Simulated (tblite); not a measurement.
## Run report: CH4FNSi, geometry relaxation (part 1 of 3)

- system: CH4FNSi
- method: GFN2-xTB geometry optimisation, gas phase (tblite 0.8.0)

It belongs to a series of runs on one base structure; here: H on Si replaced by CH=NH.

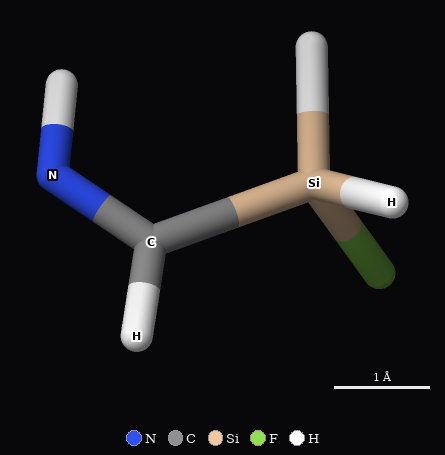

*The input geometry (stick view, seen at an oblique angle).*

Bond lengths as drawn: C–H 1.09 Å, C–N 1.27 Å, C–Si 1.87 Å, F–Si 1.69 Å, H–N 1.03 Å and H–Si 1.45 to 1.48 Å.

The input:
```
{"job": {"kind": "relax", "xc": "GFN2-xTB", "basis": "xTB"}, "charge": 0, "multiplicity": 1}
N     -1.786300     0.131100    -0.360300
C     -0.844800    -0.343600     0.346000
Si     0.945400     0.088600     0.044800
F      1.808200    -1.289700    -0.427300
H     -1.563500     0.784800    -1.124900
H     -1.133200    -1.023600     1.146400
H      1.074700     1.162100    -0.967300
H      1.508500     0.499700     1.318000
```

The first line tells a small driver script what to run in tblite; the rest is the geometry in Å.

Command:
```bash
OMP_NUM_THREADS=1 python <driver script> task.json out
```

Output:
```
step      E/eV     max force
  0    -369.19588    1.867
  1    -369.29335    1.097
  2    -369.32345    1.402
  3    -369.34907    0.434
  4    -369.35944    0.247
  5    -369.37110    0.246
  6    -369.37517    0.210
  7    -369.38159    0.247
  8    -369.38646    0.216
  9    -369.39045    0.188
 10    -369.39213    0.088
 11    -369.39295    0.086
 12    -369.39358    0.073
 13    -369.39415    0.073
 14    -369.39454    0.060
 15    -369.39486    0.064
 16    -369.39531    0.075
 17    -369.39599    0.110
 18    -369.39672    0.094
 19    -369.39725    0.073
 20    -369.39756    0.044
 21    -369.39778    0.058
 22    -369.39795    0.050
 23    -369.39808    0.038
 24    -369.39816    0.033
 25    -369.39826    0.042
 26    -369.39839    0.052
 27    -369.39852    0.041
 28    -369.39865    0.042
 29    -369.39879    0.045
 30    -369.39896    0.054
 31    -369.39913    0.057
 32    -369.39925    0.036
 33    -369.39932    0.036
 34    -369.39942    0.042
 35    -369.39960    0.065
 36    -369.39997    0.105
 37    -369.40054    0.121
 38    -369.40114    0.092
 39    -369.40163    0.057
 40    -369.40211    0.068
 41    -369.40278    0.119
 42    -369.40372    0.152
 43    -369.40463    0.121
 44    -369.40516    0.099
 45    -369.40543    0.127
 46    -369.40603    0.071
 47    -369.40648    0.061
 48    -369.40754    0.134
 49    -369.40879    0.169
 50    -369.41057    0.159
 51    -369.41199    0.094
 52    -369.41274    0.109
 53    -369.41254    0.160
 54    -369.41431    0.072
 55    -369.41537    0.090
 56    -369.41675    0.169
 57    -369.41756    0.120
 58    -369.41799    0.094
 59    -369.41816    0.031
 60    -369.41841    0.037
 61    -369.41894    0.106
 62    -369.41943    0.087
 63    -369.42030    0.060
 64    -369.42079    0.074
 65    -369.42126    0.093
 66    -369.42142    0.112
 67    -369.42176    0.033
 68    -369.42182    0.028
 69    -369.42192    0.023
 70    -369.42203    0.031
 71    -369.42215    0.050
 72    -369.42220    0.051
 73    -369.42232    0.057
 74    -369.42240    0.054
 75    -369.42247    0.016
 76    -369.42248    0.013
 77    -369.42249    0.009
```

Trajectory as extended XYZ (Å, eV, eV/Å), 78 frames, from step=0 to step=77:
```
8
Properties=species:S:1:pos:R:3:forces:R:3 step=0 energy=-369.19588
N    -1.7863    0.1311   -0.3603   -0.3140  -0.2520   0.4740
C    -0.8448   -0.3436    0.3460   -0.7180   0.3540  -1.0200
Si    0.9454    0.0886    0.0448    1.6890  -0.7110  -0.3580
F     1.8082   -1.2897   -0.4273   -0.9670   1.5270   0.4280
H    -1.5635    0.7848   -1.1249    0.2500  -0.3780   0.4220
H    -1.1332   -1.0236    1.1464   -0.1340   0.0840  -0.1340
H     1.0747    1.1621   -0.9673    0.0020  -0.5470   0.1320
H     1.5085    0.4997    1.3180    0.1920  -0.0770   0.0570
8
Properties=species:S:1:pos:R:3:forces:R:3 step=1 energy=-369.29335
N    -1.7908    0.1275   -0.3535   -1.0220   0.2760  -0.2870
C    -0.8550   -0.3385    0.3315    0.5500  -0.2180  -0.0920
Si    0.9696    0.0785    0.0396    0.6630  -0.2200  -0.0450
F     1.7944   -1.2678   -0.4212   -0.5180   0.8680   0.1990
H    -1.5600    0.7794   -1.1188    0.1300  -0.3580   0.3910
H    -1.1351   -1.0224    1.1445   -0.0570   0.2120  -0.2930
H     1.0748    1.1542   -0.9654    0.0540  -0.4790   0.0720
H     1.5113    0.4986    1.3188    0.1990  -0.0820   0.0540
8
Properties=species:S:1:pos:R:3:forces:R:3 step=2 energy=-369.32345
N    -1.8170    0.1315   -0.3557    0.3880  -0.4530   0.6890
C    -0.8491   -0.3402    0.3200   -0.4090   0.2330  -0.5860
Si    1.0001    0.0669    0.0353   -0.8080   1.0300   0.5020
F     1.7737   -1.2341   -0.4128    0.4120  -0.6110  -0.3060
H    -1.5547    0.7677   -1.1060    0.0600   0.0060  -0.0390
H    -1.1377   -1.0168    1.1366    0.0330   0.1950  -0.2910
H     1.0760    1.1383   -0.9625    0.1180  -0.3270  -0.0400
H     1.5176    0.4960    1.3206    0.2060  -0.0730   0.0710
8
Properties=species:S:1:pos:R:3:forces:R:3 step=3 energy=-369.34907
N    -1.8129    0.1280   -0.3505   -0.1210  -0.0370   0.1030
C    -0.8513   -0.3389    0.3168    0.0170  -0.0300  -0.1680
Si    0.9895    0.0777    0.0406   -0.2370   0.2810   0.2310
F     1.7794   -1.2426   -0.4164   -0.0010   0.0660  -0.0660
H    -1.5547    0.7685   -1.1072   -0.0110  -0.1300   0.1260
H    -1.1371   -1.0152    1.1342    0.0370   0.1640  -0.2650
H     1.0771    1.1364   -0.9631    0.1070  -0.2620  -0.0820
H     1.5190    0.4955    1.3211    0.2090  -0.0520   0.1200
8
Properties=species:S:1:pos:R:3:forces:R:3 step=4 energy=-369.35944
N    -1.8167    0.1263   -0.3467   -0.2030   0.0760  -0.0930
C    -0.8517   -0.3388    0.3106    0.1190  -0.0890   0.0210
Si    0.9865    0.0843    0.0456   -0.1260   0.0690   0.1660
F     1.7781   -1.2393   -0.4174   -0.0650   0.1680  -0.0180
H    -1.5541    0.7649   -1.1036   -0.0720  -0.0980   0.0960
H    -1.1366   -1.0111    1.1277    0.0430   0.0810  -0.1810
H     1.0795    1.1290   -0.9644    0.1080  -0.1690  -0.1350
H     1.5241    0.4941    1.3237    0.1970  -0.0370   0.1440
8
Properties=species:S:1:pos:R:3:forces:R:3 step=5 energy=-369.37110
N    -1.8269    0.1248   -0.3422   -0.0700   0.0520  -0.1490
C    -0.8516   -0.3397    0.3002    0.0150  -0.0130   0.1150
Si    0.9815    0.0951    0.0568    0.0230  -0.1350   0.0710
F     1.7737   -1.2288   -0.4190   -0.1050   0.2200   0.0310
H    -1.5548    0.7573   -1.0961   -0.1490   0.0400  -0.0470
H    -1.1352   -1.0036    1.1143    0.0300  -0.1100   0.0190
H     1.0857    1.1134   -0.9696    0.1040  -0.0360  -0.1860
H     1.5366    0.4910    1.3311    0.1530  -0.0200   0.1460
8
Properties=species:S:1:pos:R:3:forces:R:3 step=6 energy=-369.37517
N    -1.8312    0.1241   -0.3416   -0.0140   0.0220  -0.1390
C    -0.8524   -0.3396    0.2969   -0.0280   0.0210   0.1350
Si    0.9797    0.0980    0.0625    0.0450  -0.0660   0.0440
F     1.7706   -1.2216   -0.4194   -0.0680   0.1460   0.0220
H    -1.5572    0.7552   -1.0942   -0.1630   0.0910  -0.0970
H    -1.1342   -1.0025    1.1095    0.0170  -0.1640   0.0780
H     1.0898    1.1065   -0.9745    0.0950  -0.0260  -0.1530
H     1.5439    0.4894    1.3362    0.1160  -0.0230   0.1110
8
Properties=species:S:1:pos:R:3:forces:R:3 step=7 energy=-369.38159
N    -1.8372    0.1229   -0.3432    0.0750  -0.0630  -0.0650
C    -0.8549   -0.3384    0.2945   -0.0990   0.0910   0.1080
Si    0.9769    0.1032    0.0729    0.0710   0.1080   0.0030
F     1.7650   -1.2085   -0.4198    0.0040  -0.0030   0.0010
H    -1.5651    0.7544   -1.0938   -0.1510   0.1400  -0.1370
H    -1.1323   -1.0048    1.1037   -0.0130  -0.1960   0.1180
H     1.0985    1.0945   -0.9855    0.0690  -0.0460  -0.0510
H     1.5582    0.4862    1.3467    0.0440  -0.0320   0.0230
8
Properties=species:S:1:pos:R:3:forces:R:3 step=8 energy=-369.38646
N    -1.8403    0.1211   -0.3466    0.1000  -0.1090  -0.0110
C    -0.8583   -0.3361    0.2960   -0.1000   0.1230   0.0720
Si    0.9755    0.1087    0.0811    0.0740   0.2020  -0.0210
F     1.7609   -1.1986   -0.4202    0.0410  -0.0900  -0.0060
H    -1.5746    0.7568   -1.0965   -0.1180   0.1220  -0.1020
H    -1.1310   -1.0107    1.1017   -0.0340  -0.1540   0.0810
H     1.1068    1.0850   -0.9954    0.0450  -0.0590   0.0340
H     1.5700    0.4832    1.3554   -0.0080  -0.0350  -0.0460
8
Properties=species:S:1:pos:R:3:forces:R:3 step=9 energy=-369.39045
N    -1.8411    0.1184   -0.3513    0.0730  -0.1160   0.0180
C    -0.8619   -0.3323    0.3006   -0.0430   0.1170   0.0310
Si    0.9756    0.1158    0.0872    0.0560   0.1770  -0.0290
F     1.7581   -1.1919   -0.4204    0.0340  -0.1010   0.0080
H    -1.5857    0.7616   -1.1011   -0.0730   0.0540  -0.0130
H    -1.1304   -1.0192    1.1020   -0.0410  -0.0560  -0.0090
H     1.1147    1.0768   -1.0035    0.0280  -0.0470   0.0780
H     1.5798    0.4801    1.3620   -0.0340  -0.0280  -0.0840
8
Properties=species:S:1:pos:R:3:forces:R:3 step=10 energy=-369.39213
N    -1.8402    0.1159   -0.3541    0.0230  -0.0850   0.0070
C    -0.8633   -0.3290    0.3044    0.0190   0.0820   0.0150
Si    0.9770    0.1203    0.0884    0.0260   0.0750  -0.0170
F     1.7576   -1.1911   -0.4200    0.0040  -0.0560   0.0270
H    -1.5916    0.7647   -1.1033   -0.0480   0.0020   0.0450
H    -1.1309   -1.0240    1.1026   -0.0290   0.0100  -0.0650
H     1.1181    1.0739   -1.0054    0.0280  -0.0130   0.0530
H     1.5824    0.4786    1.3629   -0.0230  -0.0140  -0.0660
8
Properties=species:S:1:pos:R:3:forces:R:3 step=11 energy=-369.39295
N    -1.8395    0.1134   -0.3554   -0.0120  -0.0500  -0.0080
C    -0.8632   -0.3262    0.3066    0.0490   0.0440   0.0110
Si    0.9784    0.1231    0.0882    0.0030  -0.0150  -0.0080
F     1.7574   -1.1918   -0.4192   -0.0210  -0.0160   0.0400
H    -1.5949    0.7661   -1.1033   -0.0380  -0.0190   0.0620
H    -1.1317   -1.0258    1.1018   -0.0120   0.0350  -0.0780
H     1.1199    1.0728   -1.0050    0.0330   0.0220   0.0140
H     1.5828    0.4778    1.3618   -0.0020   0.0000  -0.0320
8
Properties=species:S:1:pos:R:3:forces:R:3 step=12 energy=-369.39358
N    -1.8393    0.1105   -0.3562   -0.0300  -0.0190  -0.0170
C    -0.8624   -0.3231    0.3080    0.0490   0.0080   0.0040
Si    0.9794    0.1252    0.0882   -0.0090  -0.0670  -0.0070
F     1.7567   -1.1924   -0.4178   -0.0340   0.0040   0.0450
H    -1.5981    0.7666   -1.1021   -0.0340  -0.0210   0.0530
H    -1.1325   -1.0264    1.0994    0.0070   0.0350  -0.0640
H     1.1220    1.0720   -1.0046    0.0360   0.0480  -0.0160
H     1.5834    0.4771    1.3605    0.0160   0.0120   0.0000
8
Properties=species:S:1:pos:R:3:forces:R:3 step=13 energy=-369.39415
N    -1.8398    0.1069   -0.3570   -0.0330   0.0070  -0.0140
C    -0.8612   -0.3198    0.3089    0.0230  -0.0230  -0.0120
Si    0.9801    0.1267    0.0885   -0.0100  -0.0720  -0.0100
F     1.7552   -1.1927   -0.4157   -0.0360   0.0000   0.0420
H    -1.6022    0.7667   -1.0998   -0.0310  -0.0090   0.0270
H    -1.1331   -1.0263    1.0956    0.0250   0.0170  -0.0280
H     1.1252    1.0715   -1.0047    0.0360   0.0580  -0.0270
H     1.5848    0.4765    1.3597    0.0250   0.0210   0.0230
8
Properties=species:S:1:pos:R:3:forces:R:3 step=14 energy=-369.39454
N    -1.8406    0.1042   -0.3575   -0.0270   0.0180  -0.0010
C    -0.8603   -0.3177    0.3090   -0.0060  -0.0360  -0.0310
Si    0.9804    0.1272    0.0887   -0.0010  -0.0310  -0.0120
F     1.7536   -1.1930   -0.4136   -0.0270  -0.0200   0.0330
H    -1.6058    0.7667   -1.0978   -0.0280   0.0060  -0.0010
H    -1.1330   -1.0261    1.0923    0.0350  -0.0060   0.0060
H     1.1283    1.0718   -1.0053    0.0320   0.0480  -0.0160
H     1.5866    0.4764    1.3596    0.0220   0.0220   0.0210
8
Properties=species:S:1:pos:R:3:forces:R:3 step=15 energy=-369.39486
N    -1.8417    0.1023   -0.3578   -0.0170   0.0200   0.0140
C    -0.8598   -0.3167    0.3084   -0.0270  -0.0370  -0.0450
Si    0.9806    0.1272    0.0887    0.0080   0.0190  -0.0100
F     1.7519   -1.1939   -0.4112   -0.0160  -0.0400   0.0230
H    -1.6092    0.7669   -1.0963   -0.0240   0.0170  -0.0210
H    -1.1323   -1.0261    1.0899    0.0380  -0.0240   0.0270
H     1.1313    1.0729   -1.0060    0.0270   0.0270   0.0050
H     1.5883    0.4767    1.3598    0.0110   0.0180   0.0060
8
Properties=species:S:1:pos:R:3:forces:R:3 step=16 energy=-369.39531
N    -1.8434    0.1004   -0.3581   -0.0040   0.0200   0.0300
C    -0.8595   -0.3162    0.3069   -0.0410  -0.0310  -0.0550
Si    0.9810    0.1274    0.0883    0.0160   0.0720  -0.0050
F     1.7493   -1.1960   -0.4076   -0.0050  -0.0540   0.0120
H    -1.6142    0.7675   -1.0947   -0.0200   0.0230  -0.0360
H    -1.1305   -1.0266    1.0873    0.0390  -0.0390   0.0400
H     1.1359    1.0753   -1.0066    0.0210  -0.0030   0.0320
H     1.5905    0.4776    1.3600   -0.0050   0.0110  -0.0180
8
Properties=species:S:1:pos:R:3:forces:R:3 step=17 energy=-369.39599
N    -1.8465    0.0980   -0.3582    0.0120   0.0210   0.0440
C    -0.8594   -0.3162    0.3037   -0.0410  -0.0180  -0.0530
Si    0.9820    0.1284    0.0872    0.0160   0.1090   0.0020
F     1.7450   -1.2005   -0.4014    0.0010  -0.0520   0.0020
H    -1.6224    0.7689   -1.0928   -0.0140   0.0220  -0.0450
H    -1.1268   -1.0280    1.0840    0.0390  -0.0460   0.0380
H     1.1434    1.0794   -1.0069    0.0140  -0.0390   0.0590
H     1.5937    0.4793    1.3598   -0.0260   0.0030  -0.0460
8
Properties=species:S:1:pos:R:3:forces:R:3 step=18 energy=-369.39672
N    -1.8501    0.0960   -0.3580    0.0220   0.0250   0.0440
C    -0.8594   -0.3168    0.2993   -0.0200  -0.0010  -0.0310
Si    0.9836    0.1306    0.0858    0.0040   0.0940   0.0070
F     1.7396   -1.2065   -0.3937   -0.0040  -0.0250  -0.0030
H    -1.6326    0.7708   -1.0912   -0.0090   0.0110  -0.0390
H    -1.1216   -1.0305    1.0807    0.0370  -0.0400   0.0160
H     1.1527    1.0841   -1.0063    0.0090  -0.0630   0.0660
H     1.5969    0.4817    1.3587   -0.0410  -0.0010  -0.0610
8
Properties=species:S:1:pos:R:3:forces:R:3 step=19 energy=-369.39725
N    -1.8527    0.0954   -0.3572    0.0200   0.0270   0.0290
C    -0.8595   -0.3177    0.2956    0.0100   0.0100   0.0000
Si    0.9848    0.1332    0.0847   -0.0160   0.0340   0.0080
F     1.7354   -1.2110   -0.3879   -0.0120   0.0100  -0.0010
H    -1.6401    0.7723   -1.0906   -0.0050  -0.0020  -0.0210
H    -1.1169   -1.0329    1.0786    0.0340  -0.0250  -0.0120
H     1.1596    1.0867   -1.0047    0.0100  -0.0560   0.0460
H     1.5986    0.4835    1.3570   -0.0410   0.0020  -0.0490
8
Properties=species:S:1:pos:R:3:forces:R:3 step=20 energy=-369.39756
N    -1.8538    0.0959   -0.3563    0.0100   0.0240   0.0130
C    -0.8594   -0.3181    0.2938    0.0270   0.0150   0.0210
Si    0.9851    0.1349    0.0844   -0.0280  -0.0220   0.0050
F     1.7330   -1.2128   -0.3852   -0.0170   0.0280   0.0020
H    -1.6437    0.7729   -1.0908   -0.0020  -0.0090  -0.0040
H    -1.1138   -1.0346    1.0774    0.0300  -0.0130  -0.0290
H     1.1631    1.0868   -1.0032    0.0130  -0.0320   0.0140
H     1.5986    0.4845    1.3554   -0.0320   0.0100  -0.0220
8
Properties=species:S:1:pos:R:3:forces:R:3 step=21 energy=-369.39778
N    -1.8540    0.0967   -0.3553    0.0000   0.0180   0.0010
C    -0.8589   -0.3180    0.2931    0.0250   0.0150   0.0270
Si    0.9846    0.1358    0.0845   -0.0260  -0.0520   0.0010
F     1.7314   -1.2131   -0.3839   -0.0150   0.0270   0.0010
H    -1.6457    0.7731   -1.0912    0.0010  -0.0090   0.0090
H    -1.1115   -1.0359    1.0762    0.0230  -0.0060  -0.0310
H     1.1653    1.0857   -1.0020    0.0140  -0.0090  -0.0120
H     1.5979    0.4851    1.3540   -0.0220   0.0170   0.0050
8
Properties=species:S:1:pos:R:3:forces:R:3 step=22 energy=-369.39795
N    -1.8542    0.0974   -0.3543   -0.0080   0.0090  -0.0030
C    -0.8584   -0.3174    0.2928    0.0100   0.0120   0.0210
Si    0.9837    0.1361    0.0848   -0.0120  -0.0480  -0.0040
F     1.7297   -1.2130   -0.3827   -0.0070   0.0120  -0.0030
H    -1.6476    0.7732   -1.0913    0.0050  -0.0040   0.0160
H    -1.1091   -1.0373    1.0745    0.0150  -0.0060  -0.0230
H     1.1677    1.0845   -1.0013    0.0130   0.0040  -0.0270
H     1.5972    0.4860    1.3530   -0.0160   0.0210   0.0230
8
Properties=species:S:1:pos:R:3:forces:R:3 step=23 energy=-369.39808
N    -1.8546    0.0978   -0.3535   -0.0110   0.0000  -0.0010
C    -0.8579   -0.3166    0.2926   -0.0060   0.0080   0.0090
Si    0.9829    0.1359    0.0848    0.0070  -0.0210  -0.0070
F     1.7281   -1.2132   -0.3814    0.0020  -0.0070  -0.0080
H    -1.6497    0.7733   -1.0910    0.0090   0.0030   0.0180
H    -1.1067   -1.0386    1.0725    0.0070  -0.0080  -0.0110
H     1.1703    1.0837   -1.0012    0.0100   0.0040  -0.0270
H     1.5966    0.4871    1.3526   -0.0160   0.0210   0.0270
8
Properties=species:S:1:pos:R:3:forces:R:3 step=24 energy=-369.39816
N    -1.8552    0.0978   -0.3530   -0.0090  -0.0050   0.0040
C    -0.8577   -0.3158    0.2925   -0.0150   0.0030  -0.0030
Si    0.9826    0.1356    0.0847    0.0180   0.0090  -0.0060
F     1.7268   -1.2138   -0.3803    0.0080  -0.0190  -0.0110
H    -1.6514    0.7736   -1.0903    0.0100   0.0100   0.0160
H    -1.1048   -1.0397    1.0707    0.0000  -0.0110   0.0000
H     1.1727    1.0835   -1.0015    0.0060  -0.0040  -0.0200
H     1.5959    0.4883    1.3526   -0.0190   0.0170   0.0210
```

The GFN2-xTB geometry optimisation behind this (8 atoms in its input) took 0.26 s of wall time on one thread of Arm Neoverse V1, with a peak memory of 0.18 GiB. The host was shared with other jobs, which can slow a run.
